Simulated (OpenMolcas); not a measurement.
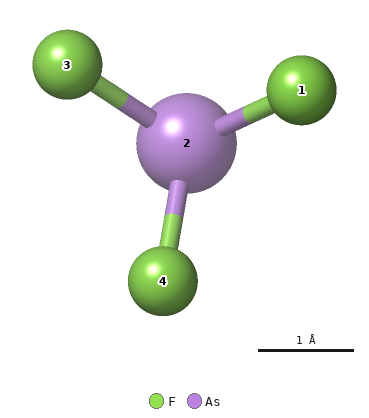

The structure as given in the input (ball-and-stick view, seen on its broad side; atoms are numbered from 1 in the order of the input). Bond lengths as drawn: As–F 1.72 Å.

## Run report: AsF3, single-point calculation

- system: AsF3 (arsenic trifluoride), SMILES F[As](F)F
- method: CASSCF/ANO-RCC-VDZP, DKH2 (OpenMolcas 26.06)

The geometry comes from this level: GFN2-xTB.

Output
```
--- Start Module: gateway ---

                                              &GATEWAY

                       available to each process: 1.9 GB of memory, 1 thread

++    Symmetry information:
      ---------------------

                    Character Table for C1

                             E
                    a        1  x, y, xy, Rz, z, xz, Ry, yz, Rx, I
--

++    Basis set information:
      ----------------------

      Basis set label: F.ANO-RCC...3S2P1D.

      Electronic valence basis set:
      ------------------
      Associated Effective Charge   9.000000 au
      Associated Actual Charge      9.000000 au
      Nuclear Model: Point charge

      Shell  nPrim  nBasis  Cartesian Spherical Contaminant
         s      14       3        X
         p       9       2        X
         d       4       1                 X

      Basis set label: AS.ANO-RCC...5S4P2D.

      Electronic valence basis set:
      ------------------
      Associated Effective Charge  33.000000 au
      Associated Actual Charge     33.000000 au
      Nuclear Model: Point charge

      Shell  nPrim  nBasis  Cartesian Spherical Contaminant
         s      20       5        X
         p      17       4        X
         d      11       2                 X

      Basis set label: F.ANO-RCC...3S2P1D.

      Electronic valence basis set:
      ------------------
      Associated Effective Charge   9.000000 au
      Associated Actual Charge      9.000000 au
      Nuclear Model: Point charge

      Shell  nPrim  nBasis  Cartesian Spherical Contaminant
         s      14       3        X
         p       9       2        X
         d       4       1                 X
--

++    Molecular structure info:
      -------------------------

                    ************************************************
                    **** Cartesian Coordinates / bohr, angstrom ****
                    ************************************************

     Center  Label                x              y              z                     x              y              z
        1      F1              -0.798390       0.757346       2.525959             -0.422490       0.400770       1.336680
        2      AS2             -0.932089      -0.922583      -0.253582             -0.493240      -0.488210      -0.134190
        3      F3               2.251590      -1.574747      -0.201747              1.191490      -0.833320      -0.106760
        4      F4              -0.521130       1.739984      -2.070630             -0.275770       0.920760      -1.095730

                    ***************************************
                    *    InterNuclear Distances / bohr    *
                    ***************************************

               1 F1            2 AS2           3 F3            4 F4
    1 F1       0.000000
    2 AS2      3.250521        0.000000
    3 F3       4.709715        3.250202        0.000000
    4 F4       4.708618        3.249587        4.708305        0.000000

                    *******************************************
                    *    InterNuclear Distances / angstrom    *
                    *******************************************

               1 F1            2 AS2           3 F3            4 F4
    1 F1       0.000000
    2 AS2      1.720102        0.000000
    3 F3       2.492274        1.719933        0.000000
    4 F4       2.491693        1.719607        2.491528        0.000000
--

            Nuclear Potential Energy            325.74979071 au

--- Stop Module: gateway /rc=_RC_ALL_IS_WELL_ ---

--- Start Module: seward ---

                                              &SEWARD

                       available to each process: 1.9 GB of memory, 1 thread

               SEWARD will generate:
                  Multipole Moment integrals up to order  2
                  Kinetic Energy integrals
                  Nuclear Attraction integrals (point charge)
                  One-Electron Hamiltonian integrals
                  Velocity integrals
                  Relativistic Douglas-Kroll-Hess integrals:
                    - Parametrization         : EXP
                    - DKH order of Hamiltonian: 2
                    - DKH order of Properties : 0
                         - multipole moment operators
                         - electric potential operators
                         - contact operators
                  Orbital angular momentum around ( -0.3951  -0.3911  -0.1075 )
                  Velocity quadrupole around ( -0.3951  -0.3911  -0.1075 )
                  Atomic mean-field integrals
                  Two-Electron Repulsion integrals

                   Integrals are discarded if absolute value <: 1.00E-14
                   Integral cutoff threshold is set to       <: 1.00E-16

            Nuclear Potential Energy            325.74979071 au

      Basis set specifications :
      Symmetry species         a
      Basis functions           69

--- Stop Module: seward /rc=_RC_ALL_IS_WELL_ ---
--- Module seward spent 11 seconds ---

--- Start Module: rasscf ---

                                              &RASSCF

                       available to each process: 1.9 GB of memory, 1 thread

      Header of the ONEINT file:
      --------------------------

      OrdInt status: non-squared

      Cartesian coordinates in angstrom:
      -----------------------------------------------------
      No.  Label        X            Y            Z
      -----------------------------------------------------
       1   F1        -0.42249000   0.40077000   1.33668000
       2   AS2       -0.49324000  -0.48821000  -0.13419000
       3   F3         1.19149000  -0.83332000  -0.10676000
       4   F4        -0.27577000   0.92076000  -1.09573000
      -----------------------------------------------------
      Nuclear repulsion energy =  325.74979071

++    Wave function specifications:
      -----------------------------

      Number of closed shell electrons          50
      Number of electrons in active shells      10
      Max number of holes in RAS1 space          0
      Max nr of electrons in RAS3 space          0
      Number of inactive orbitals               25
      Number of active orbitals                 10
      Number of secondary orbitals              34
      Spin quantum number                      0.0
      State symmetry                             1
--

++    Orbital specifications:
      -----------------------

      Symmetry species                           1
                                                 a
      Frozen orbitals                            0
      Inactive orbitals                         25
      Active orbitals                           10
      RAS1 orbitals                              0
      RAS2 orbitals                             10
      RAS3 orbitals                              0
      Secondary orbitals                        34
      Deleted orbitals                           0
      Number of basis functions                 69
--

++    CI expansion specifications:
      ----------------------------

      Number of CSFs                         19404
      Number of spin combinations            31878
      Number of determinants                 63504
      Number of root(s) required                 1
      Root chosen for geometry opt.              1
      CI root used                               1

      highest root included in the CI            1
      max. size of the explicit Hamiltonian    200
--

++    Optimization specifications:
      ----------------------------

      RASSCF algorithm: Conventional
      Maximum number of macro iterations       200
      Maximum number of SX iterations          100
      Threshold for RASSCF energy            1.000E-08
      Threshold for max MO rotation          1.000E-01
      Threshold for max BLB element          1.000E-04
      Level shift parameter                  5.000E-01
      Make Quasi-Newton update
--

      The MO-coefficients are taken from the file:
      step1.ScfOrb
      Title: SCF orbitals

      Total molecular charge    0.00

      ************************************************************************************************************************
      *                                            Wave function control section                                             *
      ************************************************************************************************************************

                                         RASSCF iterations: Energy and convergence statistics
                                         ----------------------------------------------------

          iter iter root      energy       change     param      element    value   shift minimum  type update hh:mm:ss
 Nr of preliminary CI iterations:   3
 ###############################################################################
 ###    WARNING: Large orbital rotation.                                     ###
 ###############################################################################
      Molecular orbital  33 of symmetry 1 MO space 2  weight is    0.184807
      Total energies have been shifted. Add                -2000.00 au
        1   1   56    1  -557.69750440    0.00E+00   5.64E-01*  21  30 1 -9.79E-03*  0.00   0.00    SX    NO    0:00:00
        2   5   20    1  -557.73163825   -3.41E-02* -2.89E-01*  21  33 1  2.03E-02*  0.00   0.00    SX    NO    0:00:00
        3   4   26    1  -557.75049609   -1.89E-02*  2.40E-01*  26  47 1 -1.09E-02*  0.00   0.00    SX    NO    0:00:00
        4   5   13    1  -557.78362681   -3.31E-02*  1.93E-01*  26  47 1 -1.33E-02*  0.00   0.00    SX    NO    0:00:00
        5   5   13    1  -557.80017190   -1.65E-02* -8.93E-02   23  31 1  1.07E-02*  0.00   1.50    QN   YES    0:00:00
        6   4   12    1  -557.80551653   -5.34E-03* -9.62E-02   23  31 1  8.03E-03*  0.00   1.61    QN   YES    0:00:00
        7   4   11    1  -557.80801589   -2.50E-03* -9.89E-02   26  47 1  7.93E-03*  0.00   1.66    QN   YES    0:00:00
        8   4   11    1  -557.80945289   -1.44E-03* -5.44E-02   26  47 1  4.92E-03*  0.00   1.36    QN   YES    0:00:00
        9   4   11    1  -557.81009024   -6.37E-04* -2.76E-02   21  34 1 -2.37E-03*  0.00   1.59    QN   YES    0:00:00
       10   4   10    1  -557.81043055   -3.40E-04* -3.07E-02   23  31 1 -1.67E-03*  0.00   1.55    QN   YES    0:00:00
       11   4   10    1  -557.81062168   -1.91E-04* -6.24E-02   26  47 1 -1.97E-03*  0.00   2.12    QN   YES    0:00:00
       12   5   10    1  -557.81089298   -2.71E-04* -6.64E-02   21  35 1 -1.97E-03*  0.00   1.52    QN   YES    0:00:00
       13   5   11    1  -557.81110666   -2.14E-04*  2.37E-02   23  31 1  2.78E-03*  0.00   1.19    QN   YES    0:00:00
       14   4   11    1  -557.81128715   -1.80E-04* -1.51E-02   23  31 1  2.29E-03*  0.00   2.00    QN   YES    0:00:00
       15   4   10    1  -557.81141650   -1.29E-04* -4.85E-03   26  47 1  1.01E-03*  0.00   1.15    QN   YES    0:00:00
       16   3    9    1  -557.81142709   -1.06E-05*  3.10E-03   26  47 1  5.31E-04*  0.00   1.36    QN   YES    0:00:00
       17   4    9    1  -557.81143106   -3.97E-06*  1.33E-03   23  31 1 -1.71E-04*  0.00   1.24    QN   YES    0:00:00
       18   4    8    1  -557.81143234   -1.28E-06*  1.50E-03   26  47 1 -1.66E-04*  0.00   1.36    QN   YES    0:00:00
       19   4    8    1  -557.81143295   -6.11E-07* -1.66E-03   26  47 1 -1.49E-04*  0.00   1.38    QN   YES    0:00:00
       20   4    8    1  -557.81143330   -3.58E-07* -1.54E-03   23  31 1  7.80E-05   0.00   1.56    QN   YES    0:00:00
       21   4    7    1  -557.81143352   -2.12E-07* -1.03E-03   23  31 1  6.01E-05   0.00   1.42    QN   YES    0:00:00
       22   3    7    1  -557.81143360   -8.71E-08* -6.23E-04   26  47 1  5.28E-05   0.00   1.46    QN   YES    0:00:00
       23   3    7    1  -557.81143364   -3.71E-08*  3.47E-04   26  47 1  2.47E-05   0.00   1.45    QN   YES    0:00:00
       24   3    6    1  -557.81143366   -1.72E-08*  2.30E-04   23  31 1 -1.38E-05   0.00   1.49    QN   YES    0:00:00
       25   3    6    1  -557.81143367   -8.50E-09   9.21E-05   26  47 1 -1.54E-05   0.00   1.38    QN   YES    0:00:00
      Convergence after 25 iterations
       26   1    6    1  -557.81143367   -3.00E-09   9.21E-05   26  47 1 -1.13E-05   0.00   1.38    QN   YES    0:00:00

      ************************************************************************************************************************
                                                      Wave function printout:
                       occupation of active orbitals, and spin coupling of open shells (u,d: Spin up or down)
      ************************************************************************************************************************

      Note: transformation to natural orbitals
      has been made, which may change the order of the CSFs.

      printout of CI-coefficients larger than  0.05 for root  1
      energy=   -2557.811434
      conf/sym  1111111111     Coeff  Weight
             1  2222200000  -0.96910 0.93916
            27  2222020000   0.06593 0.00435

      Natural orbitals and occupation numbers for root  1
      sym 1:   1.979175   1.983241   1.971946   1.977536   1.962532   0.039910   0.028648   0.025558   0.014639   0.016816

      ************************************************************************************************************************
      *                                                    Final results                                                     *
      ************************************************************************************************************************

++    Final optimization conditions:
      ------------------------------

      Average CI energy                           -2557.81143367
      RASSCF energy for state  1                  -2557.81143367
      Super-CI energy                                -0.00000000
      RASSCF energy change                            0.00000000
      Max change in MO coefficients              -1.287E-04
      Max non-diagonal density matrix element     9.209E-05
      Maximum BLB matrix element                 -1.127E-05
      (orbital pair  26,  47 in symmetry   1)
      Norm of electronic gradient            2.318E-05
--

      Final state energy(ies):
      ------------------------

::    RASSCF root number  1 Total energy:  -2557.81143367
      Von Neumann Entropy (Root   1) =  0.48066

      Mulliken population analysis for root number:  1
      -----------------------------------------------

++    Molecular charges:
      ------------------

      Mulliken charges per centre
      ---------------------------

                F1      AS2     F3      F4
      Total    9.4021 31.7139  9.4219  9.4621

      N-E     -0.4021  1.2861 -0.4219 -0.4621

      Total electronic charge=   60.000000

      Total            charge=   -0.000000
--

      Expectation values of various properties for root number:  1
      -----------------------------------------------------------

++    Molecular properties:
      ---------------------

      Charge (e):
                      =   -0.0000
      Dipole Moment (debye):
      Origin of the operator (angstrom)=   -0.2091   -0.2070   -0.0569
                   X= -2.4060E+00               Y= -2.5080E+00               Z= -4.3199E-01           Total=  3.5022E+00
      Quadrupole Moment (debye*angstrom):
      Origin of the operator (angstrom)=   -0.2091   -0.2070   -0.0569
                  XX= -3.3914E+01              XY=  1.1082E+00              XZ=  3.0702E-01              YY= -3.4073E+01
                  YZ=  7.3194E-01              ZZ= -3.4858E+01
      In traceless form (debye*angstrom)
                  XX=  5.5132E-01              XY=  1.6623E+00              XZ=  4.6052E-01              YY=  3.1261E-01
                  YZ=  1.0979E+00              ZZ= -8.6393E-01
--

      LoProp population analysis for root number:  1
      -----------------------------------------------

++    LoProp analysis:
      ----------------

++    Static properties:
      ------------------

      LoProp Charges per center

                   F1       AS2      F3       F4
      Nuclear      9.0000  33.0000   9.0000   9.0000
      Electronic  -9.4722 -31.4911  -9.5000  -9.5368

      Total       -0.4722   1.5089  -0.5000  -0.5368
--

      Natural Bond Order analysis for root number:  1

++    Natural Bond Order analysis
      ---------------------------
      Based on LoProp computed density
      -------------------------------------------------------------------------------------
      Atom A       Atom B       Bond Order
      -------------------------------------------------------------------------------------
      NBO located      1.000 non-bonded electrons on atom F1
      NBO located      0.974 non-bonded electrons on atom F1
      NBO located      0.991 non-bonded electrons on atom AS2
      NBO located      0.999 non-bonded electrons on atom AS2
      NBO located      0.999 non-bonded electrons on atom AS2
      NBO located      0.999 non-bonded electrons on atom AS2
      NBO located      0.999 non-bonded electrons on atom AS2
      NBO located      0.999 non-bonded electrons on atom AS2
      NBO located      0.999 non-bonded electrons on atom AS2
      NBO located      0.999 non-bonded electrons on atom AS2
      NBO located      1.000 non-bonded electrons on atom AS2
      NBO located      1.000 non-bonded electrons on atom AS2
      NBO located      1.000 non-bonded electrons on atom AS2
      NBO located      1.000 non-bonded electrons on atom AS2
      NBO located      1.000 non-bonded electrons on atom AS2
      NBO located      1.000 non-bonded electrons on atom AS2
      NBO located      1.000 non-bonded electrons on atom F3
      NBO located      0.996 non-bonded electrons on atom F3
      NBO located      0.987 non-bonded electrons on atom F3
      NBO located      1.000 non-bonded electrons on atom F4
      NBO located      0.991 non-bonded electrons on atom F4
      The remaining    9.381 electrons are to be considered as diffuse
--

--

      Average orbitals are written to the RASORB file
      Natural orbitals for root   1 are written to the RASORB.1 file
      Spin density orbitals for root   1 are written to the SPDORB.1 file

--- Stop Module: rasscf /rc=_RC_ALL_IS_WELL_ ---
--- Module rasscf spent 12 seconds ---

.##################.
.# Happy landing! #.
.##################.

    Timing: Wall=24.43 User=22.45 System=1.85
```

The run was set up as follows.

The input
```
&GATEWAY
COORD = mol.xyz
BASIS = ANO-RCC-VDZP
GROUP = NoSym
&SEWARD
&RASSCF
FILEORB = $CurrDir/step1.ScfOrb
SPIN = 1
NACTEL = 10 0 0
INACTIVE = 25
RAS2 = 10
ORBLISTING = Nothing
ORBAPPEAR = Compact
```

File mol.xyz
```
4

F     -0.422490     0.400770     1.336680
As    -0.493240    -0.488210    -0.134190
F      1.191490    -0.833320    -0.106760
F     -0.275770     0.920760    -1.095730
```

Command:
```bash
export MOLCAS_MEM=1860
pymolcas step2.input > step2.log
```

Summary

```tsv
quantity	value
outcome	converged
total energy	−2557.811434 hartree
CASSCF energy	−2557.811434 hartree
basis functions	69
hardware	1 thread of Intel Xeon @ 2.50GHz (Skylake/Cascade Lake), 16 GiB of memory available, shared host
wall time	25 s
peak memory	0.46 GiB
```

Notes

Also noted for this run: an active orbital turned away from the chosen space.
